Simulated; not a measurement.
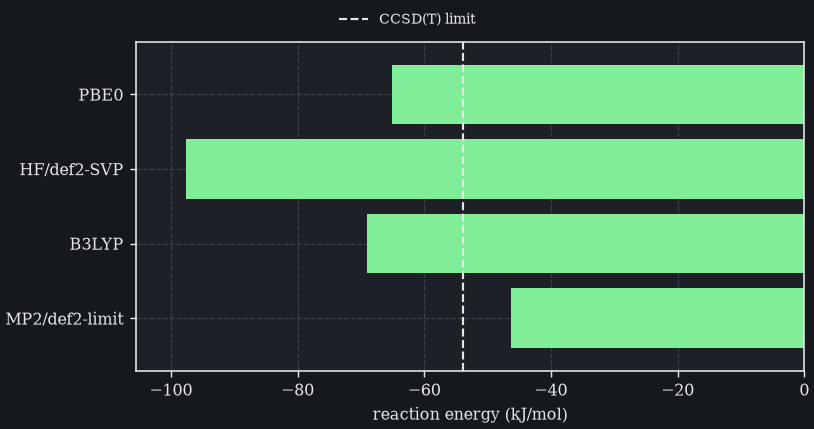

Electronic reaction energy of CH₅BTe (B[Te]C) + H₂ ([H][H]) → BH₃Te (B[TeH]) + CH₄ (C) (SMILES in brackets) at several levels (functionals in def2-TZVPP unless a basis is named), isolated molecules at PBE0-D4 triple-zeta geometries, minima by their frequencies, no zero-point or thermal terms. The line is frozen-core CCSD(T) at the basis limit (MP2 extrapolated from triple and quadruple zeta, plus CCSD(T) less MP2 in a smaller set). The distance of HF/def2-SVP to the limit includes basis error. Core potentials past Kr. The limit lies 5.5 kJ/mol from CCSD(T)/def2-TZVPP, so the line itself is uncertain by a part of that.

Question: What range do the values span, the line included?

Answer: From −97.7 kJ/mol (HF/def2-SVP) to −46.3 kJ/mol (MP2/def2-limit).

Question: Give the values.

Answer:
| level | kJ/mol | less CCSD(T) limit |
| --- | --- | --- |
| PBE0 | −65.0 | −11.2 |
| HF/def2-SVP | −97.7 | −43.9 |
| B3LYP | −69.1 | −15.3 |
| MP2/def2-limit | −46.3 | 7.5 |
| CCSD(T) limit | −53.8 | 0.0 |

Note: outer-core shells are correlated without core-valence functions, which makes the correlated values less sure; spin-orbit coupling is left out, and with Te it can shift these values.
